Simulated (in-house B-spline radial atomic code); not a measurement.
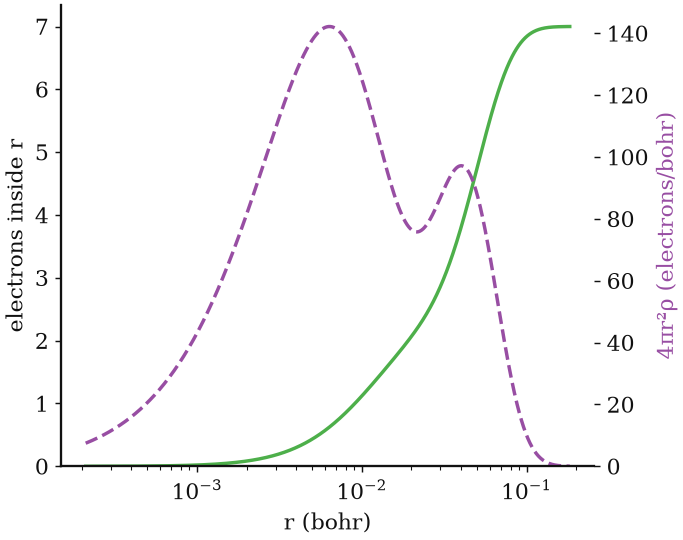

The Am⁸⁸⁺ ion; electrons: [He] 2s2 2p3 (high spin). All numbers are computed, not measured: scalar-relativistic (spin-free one-electron X2C) RPBE, spin-polarised, spherical fractional occupations, Fermi nucleus, basis-set limit (an in-house B-spline radial code). Radial functions and radii carry no picture-change correction.

The plot shows the number of electrons inside radius r (solid) and the radial density 4πr²ρ (dashed).

**What does the plot show?**

The count levels off at 7 electrons. Half of them lie within 0.0369 bohr, 90 % within 0.0749 bohr and 99 % within 0.113 bohr. The radial density has a minimum at 0.022 bohr, where the count stands at 2.2; this parts the shells that the density resolves.

The calculation behind this took 0.11 s of wall time on one thread (processor not recorded).
